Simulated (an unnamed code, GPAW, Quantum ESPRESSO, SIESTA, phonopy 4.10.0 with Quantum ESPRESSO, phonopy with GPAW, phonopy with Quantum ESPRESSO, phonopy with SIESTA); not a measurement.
# TaPb (Pm-3m): zone-centre modes from displaced atoms

Wanted: relaxed cell and Γ modes of TaPb (Pm-3m), from more than one program.

Program: Quantum ESPRESSO 7.5. Level of theory: DFT PBE, scalar-relativistic, plane waves, SSSP efficiency pseudopotentials (first level). Results are calculated unless marked as measured.

The structure was built from a prototype and need not be the compound's stable phase.

## 1. The structure

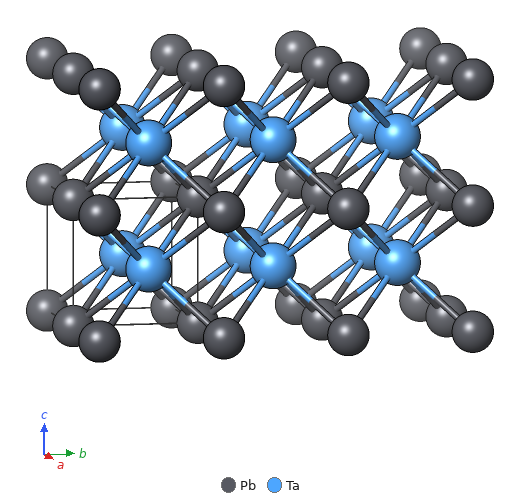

The cell as given, slightly off an axis (lead dark grey, tantalum blue). 2×3×2 cells are drawn. Some periodic images of atoms are drawn too.

## 2. A probe with smearing

A cheap run with smearing and empty bands tells whether the crystal has a gap, which sets the smearing width and the k meshes later on.

This step: DFT PBE, scalar-relativistic, plane waves, PAW; PAW set soft_1 (unnamed code).

The input, input.yaml:

```yaml
crystal:
  lattice:
    - [3.5972716, 0.0, 0.0]
    - [0.0, 3.5972716, 0.0]
    - [0.0, 0.0, 3.5972716]
  atoms:
    - { symbol: Pb, position: [0.0, 0.0, 0.0] }
    - { symbol: Ta, position: [0.5, 0.5, 0.5] }
kpoints:
  mp_grid: { grid: [6, 6, 6] }
hamiltonian:
  xc: pbe
  pseudopotentials: { kind: paw, paw: { folder: soft_1 } }
scf:
  occupations: { method: gaussian, width: 0.1 }
output:
  forces: true
  stress: true
  eigenvalues: true
```

Command:

```bash
$ dft run input.yaml --threads 4 --pin off --max-ram 9216MiB --backend cpu --events-out ev --progress --plain --runs-dir out
```

Numbers of over 12 decimals in the logs are rounded to 6 here.

The program printed:

```text
Engine: dft, x86_64-unknown-linux-gnu
Pseudopotentials: kind: paw
Pseudopotential: Pb, paw, valence charge 14, recommended cutoff 420 eV (normal), soft_1/Pb.paw
Pseudopotential: Ta, paw, valence charge 13, recommended cutoff 420 eV (normal), soft_1/Ta.paw
Functional definition: PBE
  parameter kappa = 0.804
  parameter beta = 0.066725
  exchange = pbe_x(kappa = kappa, mu = beta*pi^2/3)
  correlation = pbe_c(beta = beta)
Crystal: 2 atoms, lattice volume = 46.550 Å³
Basis set: ecut = 420 eV, 925 PW (Γ), exchange–correlation on 50×50×50 points (8 copies of the dense FFT grid, shifted against one another)
Bands: 18, of which v1, the nominal top of the filled ones, is band 14 counted from 1 (13 counted from 0)
Symmetry: 48 space group operations
Space group: Pm-3m (ITA 221), of the structure as read, at distance tolerance 3.6e-5 Å
k-points: 20 of 216
[...]
E_ewald      = -2656.984880
  E_smearing   = -0.006806  (= −TS)
  E_closure    = 0.000000  (closes the sum)
  Σ components = -21840.418633   (vs F -21840.418633, Δ=0.00e0)
--- Forces (eV/Å), atoms counted from 1 ---
  atom   1  Pb    -0.00000000     0.00000000     0.00000000
  atom   2  Ta     0.00000000    -0.00000000    -0.00000000
  max |Σ_I F_I| component: 5.98e-30 eV/Å
--- Stress (GPa, compression-positive) ---
       -9.341900       0.000000       0.000000
        0.000000      -9.341900       0.000000
        0.000000       0.000000      -9.341900
  P = ⅓ Tr σ = -9.3419 GPa (-93.419 kbar)
--- Band table (eV; the first three rows and the last of 20) ---
  k-point 0: bands = [... 10 lower, 13.3035, 13.3035, 16.4508, 16.4508, 16.4508, 16.8391, 16.8391, 16.8391]
  k-point 1: bands = [... 10 lower, 12.5871, 13.3495, 15.1952, 15.1952, 15.4303, 16.4307, 18.4869, 18.4869]
  k-point 2: bands = [... 10 lower, 10.1953, 13.4469, 14.2675, 14.2675, 16.2948, 16.3904, 20.6473, 20.6473]
  k-point 19: bands = [... 10 lower, 10.9731, 10.9731, 10.9731, 17.6315, 17.6315, 17.7819, 17.7819, 17.7819]
[key lines of the parts left out:]
SCF converged after 7 iterations
Free energy (F): -21840.418633 eV
Fermi energy:    14.889194 eV
```

It took 0.76 s on 4 threads of Intel Xeon at 2.70GHz, shared host; peak memory 0.33 GiB; 1.9 s of CPU time.

Worked out from the results:

```yaml
pressure: -9.342 GPa
volume_per_atom: 23.28 Å³
gap_on_the_k_mesh: 0 eV
```

No gap opens on this mesh, so smearing is kept; the start stands at -9.3 GPa.

## 3. Relaxing the cell, Quantum ESPRESSO PBE

A level has its own equilibrium cell, which is sought here; levels that aren't relaxed below take the first one's cell. Plane waves with SSSP efficiency potentials: the basis doesn't move with the atoms and converges with the cutoff.

This step: DFT PBE, scalar-relativistic, plane waves, SSSP efficiency pseudopotentials (Quantum ESPRESSO 7.5).

The input, relax.py:

```python
import os
import numpy as np
from ase.io import read, write
from ase.calculators.espresso import Espresso, EspressoProfile
from ase.constraints import FixSymmetry
from ase.optimize import BFGS
from ase.filters import FrechetCellFilter

def calculator(label):
    return Espresso(profile=EspressoProfile(command='mpirun -n 4 pw.x -nk 4', pseudo_dir=os.path.abspath('pseudo')), directory=label,
                    pseudopotentials={'Pb': 'Pb.upf', 'Ta': 'Ta.upf'}, kpts=(12, 12, 12),
                    input_data=dict(ecutwfc=61.0, ecutrho=488.0, occupations='smearing', smearing='fd', degauss=0.00735, conv_thr=1e-10,
                                    mixing_beta=0.7, electron_maxstep=200, tprnfor=True, tstress=True, disk_io='none'))

atoms = read('POSCAR')
atoms.set_constraint(FixSymmetry(atoms, symprec=1e-3))
atoms.calc = calculator('relax')
opt = BFGS(FrechetCellFilter(atoms), trajectory='relax.traj')
if not opt.run(fmax=0.002, steps=80):
    raise RuntimeError('relaxation not converged')
print('cell', atoms.cell.cellpar().round(4), 'volume per atom', round(atoms.get_volume() / len(atoms), 4))
```

The input, POSCAR:

```
Pb Ta
 1.0000000000000000
     3.5972716000000000    0.0000000000000000    0.0000000000000000
     0.0000000000000000    3.5972716000000000    0.0000000000000000
     0.0000000000000000    0.0000000000000000    3.5972716000000000
 Pb  Ta 
   1   1
Direct
  0.0000000000000000  0.0000000000000000  0.0000000000000000
  0.4999999999999999  0.4999999999999999  0.4999999999999999
```

Command:

```bash
$ python relax.py
```

The program printed:

```text
[clock times left out]
Step          Energy          fmax
BFGS:    0   -13773.250461        1.232564
BFGS:    1   -13773.306180        0.891570
BFGS:    2   -13773.359477        0.133153
BFGS:    3   -13773.360749        0.011250
BFGS:    4   -13773.360745        0.000118
cell [ 3.4942  3.4942  3.4942 90.     90.     90.    ] volume per atom 21.3315
```

Step by step:

```tsv
step	energy less that of the first step (eV)	volume (Å³)
1	0.0000	46.55
2	-0.0557	45.34
3	-0.1090	42.31
4	-0.1103	42.69
5	-0.1103	42.66
```

```tsv
conventional cell, symmetrised	before	after	change
a (Å)	3.597	3.494	-2.9 %
b (Å)	3.597	3.494	-2.9 %
c (Å)	3.597	3.494	-2.9 %
volume (Å³/atom)	23.28	21.33	-8.4 %
```

The relaxed structure:

```xyz
2
Lattice="3.4942 0.0000 0.0000 0.0000 3.4942 0.0000 0.0000 0.0000 3.4942" Properties=species:S:1:pos:R:3 pbc="T T T"
Pb    0.0000    0.0000    0.0000
Ta    1.7471    1.7471    1.7471
```

Numbers from this step:

* volume per atom: 21.33 Å³

The cutoff is raised for this step, since the stress converges more slowly than the forces and a low one would shrink the cell.

## 4. Displaced cells, Quantum ESPRESSO PBE (own cell)

At the zone centre all cells move alike, so single atoms of the unit cell are moved, by 0.03 Å along the few directions that symmetry leaves unlike.

The input, forces.py:

```python
import os
import numpy as np
from ase.io import read, write
from ase.calculators.espresso import Espresso, EspressoProfile
from glob import glob

def calculator(label):
    return Espresso(profile=EspressoProfile(command='mpirun -n 4 pw.x -nk 4', pseudo_dir=os.path.abspath('pseudo')), directory=label,
                    pseudopotentials={'Pb': 'Pb.upf', 'Ta': 'Ta.upf'}, kpts=(12, 12, 12),
                    input_data=dict(ecutwfc=45.0, ecutrho=360.0, occupations='smearing', smearing='fd', degauss=0.00735, conv_thr=1e-10,
                                    mixing_beta=0.7, electron_maxstep=200, tprnfor=True, tstress=False, disk_io='none'))

forces = []
for name in sorted(glob('POSCAR-*')):
    atoms = read(name, format='vasp')
    atoms.calc = calculator(name.replace('POSCAR', 'disp'))
    forces.append(atoms.get_forces())
    print(name, 'energy', round(atoms.get_potential_energy(), 6), 'eV  largest force', round(float(abs(forces[-1]).max()), 5), 'eV/A', flush=True)
np.save('forces.npy', np.array(forces))
```

The input, POSCAR:

```
Pb Ta
 1.0000000000000000
     3.4942213999999989    0.0000000000000000    0.0000000000000000
     0.0000000000000000    3.4942213999999989    0.0000000000000000
     0.0000000000000000    0.0000000000000000    3.4942213999999989
 Pb  Ta 
   1   1
Direct
  0.0000000000000000  0.0000000000000000  0.0000000000000000
  0.5000000000000000  0.5000000000000000  0.5000000000000000
```

The input, displace.py:

```python
import phonopy
from phonopy.interface.calculator import read_crystal_structure, write_supercells_with_displacements

cell, info = read_crystal_structure('POSCAR', interface_mode='vasp')
ph = phonopy.Phonopy(cell, supercell_matrix=[1, 1, 1], primitive_matrix='P')
ph.generate_displacements(distance=0.03)
write_supercells_with_displacements('vasp', ph.supercell, ph.supercells_with_displacements)
ph.save('phonopy_disp.yaml')
print(len(ph.supercells_with_displacements), 'displaced supercells of', len(ph.supercell), 'atoms')
```

Command:

```bash
$ python displace.py
$ python forces.py
```

The program printed:

```text
POSCAR-001 energy -13773.332064 eV  largest force 0.19672 eV/A
POSCAR-002 energy -13773.332065 eV  largest force 0.19671 eV/A
```

Hardware: 4 MPI ranks.

The largest force component is 0.20 eV/Å. The forces are taken at 45 Ry, well under the cutoff of the relaxation, so they carry a larger basis error.

## 5. Force constants by phonopy, Quantum ESPRESSO PBE (own cell)

Forces over shifts give the constants, symmetry fills in the rest, and the drift of the forces is removed so that the acoustic modes vanish at Γ.

The input, phonons.py:

```python
import numpy as np
import phonopy

ph = phonopy.load('phonopy_disp.yaml', produce_fc=False, is_nac=False)
f = np.load('forces.npy')
ph.forces = f - f.mean(axis=1, keepdims=True)
ph.produce_force_constants()
ph.symmetrize_force_constants()
ph.run_qpoints([[0, 0, 0]])
print('THz', np.round(ph.qpoints.frequencies[0], 3))
ph.set_irreps([0, 0, 0], degeneracy_tolerance=0.05)
ph.show_irreps()
```

Command:

```bash
$ python phonons.py
```

The program printed:

```text
THz [-0.    -0.     0.     4.073  4.073  4.073]

-------------------------------
  Irreducible representations
-------------------------------
q-point: [0. 0. 0.]
Point group: m-3m
Point group at q-point: m-3m

Original rotation matrices:

     1         2         3         4         5         6
 --------  --------  --------  --------  --------  --------
  1  0  0  -1  0  0   0 -1  0   0  1  0  -1  0  0   1  0  0
  0  1  0   0 -1  0   1  0  0  -1  0  0   0 -1  0   0  1  0
  0  0  1   0  0 -1   0  0  1   0  0 -1   0  0  1   0  0 -1

     7         8         9        10        11        12
 --------  --------  --------  --------  --------  --------
  0  1  0   0 -1  0   1  0  0  -1  0  0   0 -1  0   0  1  0
 -1  0  0   1  0  0   0 -1  0   0  1  0  -1  0  0   1  0  0
  0  0  1   0  0 -1   0  0 -1   0  0  1   0  0 -1   0  0  1

    13        14        15        16        17        18
 --------  --------  --------  --------  --------  --------
 -1  0  0   1  0  0   0  1  0   0 -1  0   0  0  1   0  0 -1
  0  1  0   0 -1  0   1  0  0  -1  0  0   1  0  0  -1  0  0
  0  0 -1   0  0  1   0  0 -1   0  0  1   0  1  0   0 -1  0

    19        20        21        22        23        24
 --------  --------  --------  --------  --------  --------
  0  0  1   0  0 -1   0  0  1   0  0 -1   0  0  1   0  0 -1
  0 -1  0   0  1  0  -1  0  0   1  0  0   0  1  0   0 -1  0
  1  0  0  -1  0  0   0 -1  0   0  1  0  -1  0  0   1  0  0

    25        26        27        28        29        30
 --------  --------  --------  --------  --------  --------
  0  0 -1   0  0  1   0  0 -1   0  0  1   0  0 -1   0  0  1
  1  0  0  -1  0  0   0 -1  0   0  1  0  -1  0  0   1  0  0
  0 -1  0   0  1  0  -1  0  0   1  0  0   0  1  0   0 -1  0

    31        32        33        34        35        36
 --------  --------  --------  --------  --------  --------
  0  0 -1   0  0  1   0  1  0   0 -1  0   1  0  0  -1  0  0
[...]
37        38        39        40        41        42
 --------  --------  --------  --------  --------  --------
[...]
43        44        45        46        47        48
 --------  --------  --------  --------  --------  --------
[...]
Transformation matrix:

 1.000  0.000  0.000
 0.000  1.000  0.000
 0.000  0.000  1.000

Rotation matrices after transformation matrix:

     E         i        C4        S4       C4^2       sgh
 --------  --------  --------  --------  --------  --------
[...]
C4        S4       C4^2       sgh       C2        sgd
 --------  --------  --------  --------  --------  --------
[...]
C4^2       sgh       C2        sgd       C3        S6
 --------  --------  --------  --------  --------  --------
[...]
C2        sgd       C3        S6        C4        S4
 --------  --------  --------  --------  --------  --------
[...]
C3        S6        C2        sgd       C3        S6
 --------  --------  --------  --------  --------  --------
[...]
C4        S4        C3        S6        C4        S4
 --------  --------  --------  --------  --------  --------
[...]
0  1  0   0 -1  0   0  0  1   0  0 -1   0  0  1   0  0 -1
  1  0  0  -1  0  0   1  0  0  -1  0  0   0 -1  0   0  1  0

    C3        S6        C2        sgd       C3        S6
 --------  --------  --------  --------  --------  --------
  0 -1  0   0  1  0  -1  0  0   1  0  0   0 -1  0   0  1  0
  0  0  1   0  0 -1   0  0  1   0  0 -1   0  0 -1   0  0  1
 -1  0  0   1  0  0   0  1  0   0 -1  0   1  0  0  -1  0  0

    C2        sgd       C3        S6        C4        S4
 --------  --------  --------  --------  --------  --------
 -1  0  0   1  0  0   0  1  0   0 -1  0   1  0  0  -1  0  0
  0  0 -1   0  0  1   0  0 -1   0  0  1   0  0 -1   0  0  1
  0 -1  0   0  1  0  -1  0  0   1  0  0   0  1  0   0 -1  0

Character table:

  1 (  -0.000): T1u
    ( 3,   0.0) ( 3, 180.0) ( 1,   0.0) ( 1, 180.0) ( 1, 180.0) ( 1,   0.0)
    ( 1,   0.0) ( 1, 180.0) ( 1, 180.0) ( 1,   0.0) ( 1, 180.0) ( 1,   0.0)
    ( 1, 180.0) ( 1,   0.0) ( 1, 180.0) ( 1,   0.0) ( 0,   0.0) ( 0,   0.0)
    ( 1, 180.0) ( 1,   0.0) ( 0,   0.0) ( 0,   0.0) ( 1,   0.0) ( 1, 180.0)
    ( 0,   0.0) ( 0,   0.0) ( 1, 180.0) ( 1,   0.0) ( 0,   0.0) ( 0,   0.0)
    ( 1,   0.0) ( 1, 180.0) ( 0,   0.0) ( 0,   0.0) ( 1,   0.0) ( 1, 180.0)
    ( 0,   0.0) ( 0,   0.0) ( 1, 180.0) ( 1,   0.0) ( 0,   0.0) ( 0,   0.0)
    ( 1, 180.0) ( 1,   0.0) ( 0,   0.0) ( 0,   0.0) ( 1,   0.0) ( 1, 180.0)

  4 (   4.073): T1u
    ( 3,   0.0) ( 3, 180.0) ( 1,   0.0) ( 1, 180.0) ( 1, 180.0) ( 1,   0.0)
    ( 1,   0.0) ( 1, 180.0) ( 1, 180.0) ( 1,   0.0) ( 1, 180.0) ( 1,   0.0)
    ( 1, 180.0) ( 1,   0.0) ( 1, 180.0) ( 1,   0.0) ( 0,   0.0) ( 0,   0.0)
    ( 1, 180.0) ( 1,   0.0) ( 0,   0.0) ( 0,   0.0) ( 1,   0.0) ( 1, 180.0)
    ( 0,   0.0) ( 0,   0.0) ( 1, 180.0) ( 1,   0.0) ( 0,   0.0) ( 0,   0.0)
    ( 1,   0.0) ( 1, 180.0) ( 0,   0.0) ( 0,   0.0) ( 1,   0.0) ( 1, 180.0)
    ( 0,   0.0) ( 0,   0.0) ( 1, 180.0) ( 1,   0.0) ( 0,   0.0) ( 0,   0.0)
    ( 1, 180.0) ( 1,   0.0) ( 0,   0.0) ( 0,   0.0) ( 1,   0.0) ( 1, 180.0)
```

Worked out from the results:

```
highest optical zone-centre mode (no LO-TO term) : 135.9 cm⁻¹
lowest optical zone-centre mode                  : 135.9 cm⁻¹
```

No LO-TO term; unit eigenvectors of the mass-weighted matrix. The modes at Γ (shares of kinetic energy by element, %):

```tsv
mode	frequency (cm⁻¹)	symmetry	Pb %	Ta %
1	0.0	T1u	53	47
2	0.0	T1u	53	47
3	0.0	T1u	53	47
4	135.9	T1u	47	53
5	135.9	T1u	47	53
6	135.9	T1u	47	53
```

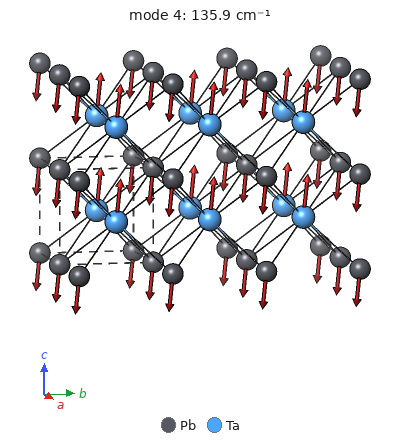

Displacement patterns of mode 4 at Γ; arrows are exaggerated. 2×3×2 cells are drawn. Some periodic images of atoms are drawn too.

The lowest optical mode at Γ lies at 136 cm⁻¹.

## 6. The level's own cell, GPAW PBE

A level has its own equilibrium cell, which is sought here; levels that aren't relaxed below take the first one's cell. Plane waves don't move with the atoms and converge with the cutoff; the PAW setups add fixed atomic parts.

This step: DFT PBE, scalar-relativistic, plane waves, GPAW PAW setups (GPAW 26.7.0).

The input, relax.py:

```python
import os
import numpy as np
from ase.io import read, write
from gpaw import GPAW, PW, FermiDirac
from ase.constraints import FixSymmetry
from ase.optimize import BFGS
from ase.filters import FrechetCellFilter

def calculator(label):
    return GPAW(mode=PW(650), xc='PBE', kpts={'size': (12, 12, 12), 'gamma': True}, occupations=FermiDirac(0.1),
                convergence={'forces': 1e-4, 'density': 1e-7}, maxiter=200, txt=label + '.txt')

atoms = read('POSCAR')
atoms.set_constraint(FixSymmetry(atoms, symprec=1e-3))
atoms.calc = calculator('relax')
opt = BFGS(FrechetCellFilter(atoms), trajectory='relax.traj')
if not opt.run(fmax=0.002, steps=80):
    raise RuntimeError('relaxation not converged')
print('cell', atoms.cell.cellpar().round(4), 'volume per atom', round(atoms.get_volume() / len(atoms), 4))
```

POSCAR is that of step 4.

Command:

```bash
$ mpirun -n 4 gpaw python relax.py
```

The program printed:

```text
[clock times left out]
Step          Energy          fmax
BFGS:    0      -12.224428        0.103750
BFGS:    1      -12.224810        0.068857
BFGS:    2      -12.225108        0.000623
cell [ 3.4865  3.4865  3.4865 90.     90.     90.    ] volume per atom 21.1909
cell [ 3.4865  3.4865  3.4865 90.     90.     90.    ] volume per atom 21.1909
cell [ 3.4865  3.4865  3.4865 90.     90.     90.    ] volume per atom 21.1909
cell [ 3.4865  3.4865  3.4865 90.     90.     90.    ] volume per atom 21.1909
```

The steps of the relaxation:

```tsv
step	energy less that of the first step (eV)	volume (Å³)
1	0.0000	42.66
2	-0.0004	42.57
3	-0.0007	42.38
```

```tsv
conventional cell, symmetrised	before	after	change
a (Å)	3.494	3.487	-0.2 %
b (Å)	3.494	3.487	-0.2 %
c (Å)	3.494	3.487	-0.2 %
volume (Å³/atom)	21.33	21.19	-0.7 %
```

Final coordinates:

```xyz
2
Lattice="3.4865 0.0000 0.0000 0.0000 3.4865 0.0000 0.0000 0.0000 3.4865" Properties=species:S:1:pos:R:3 pbc="T T T"
Pb    0.0000    0.0000    0.0000
Ta    1.7433    1.7433    1.7433
```

Worked out from the results:

* volume per atom: 21.19 Å³

Its volume is 0.7 % below that of the first level. The cutoff is raised for this step, since the stress converges more slowly than the forces and a low one would shrink the cell.

## 7. Forces on displaced atoms, GPAW PBE (own cell)

The input, forces.py:

```python
import os
import numpy as np
from ase.io import read, write
from gpaw import GPAW, PW, FermiDirac
from glob import glob
from ase.parallel import parprint, world

def calculator(label):
    return GPAW(mode=PW(600), xc='PBE', kpts={'size': (12, 12, 12), 'gamma': True}, occupations=FermiDirac(0.1),
                convergence={'forces': 1e-4, 'density': 1e-7}, maxiter=200, txt=label + '.txt')

forces = []
for name in sorted(glob('POSCAR-*')):
    atoms = read(name, format='vasp')
    atoms.calc = calculator(name.replace('POSCAR', 'disp'))
    forces.append(atoms.get_forces())
    parprint(name, 'energy', round(atoms.get_potential_energy(), 6), 'eV  largest force', round(float(abs(forces[-1]).max()), 5), 'eV/A', flush=True)
if world.rank == 0:
    np.save('forces.npy', np.array(forces))
```

The input, POSCAR:

```
Pb Ta
 1.0000000000000000
     3.4865305000000011    0.0000000000000000    0.0000000000000000
     0.0000000000000000    3.4865305000000011    0.0000000000000000
     0.0000000000000000    0.0000000000000000    3.4865305000000011
 Pb  Ta 
   1   1
Direct
  0.0000000000000000  0.0000000000000000  0.0000000000000000
  0.5000000000000000  0.5000000000000000  0.5000000000000000
```

displace.py is that of step 4.

Command:

```bash
$ python displace.py
$ mpirun -n 4 gpaw python forces.py
```

The program printed:

```text
POSCAR-001 energy -12.193304 eV  largest force 0.19932 eV/A
POSCAR-002 energy -12.193303 eV  largest force 0.19932 eV/A
```

Numbers from this step:

* net force left over, by displaced cell: 6.00e-5, 0 eV/Å

The largest force component is 0.20 eV/Å.

[end of part 1 of 2]

[Host names and launcher messages were left out of these logs when they were recorded.]

[Logs are printed without paths, hosts, clocks, repeated set-up lines and the standing remarks that a program may print on its own settings, such as how far it seeks lower states.]

[Hosts, paths, dates, database ids (printed as entryN), source tags and the programs' standing remarks are cut or masked in the printed files.]
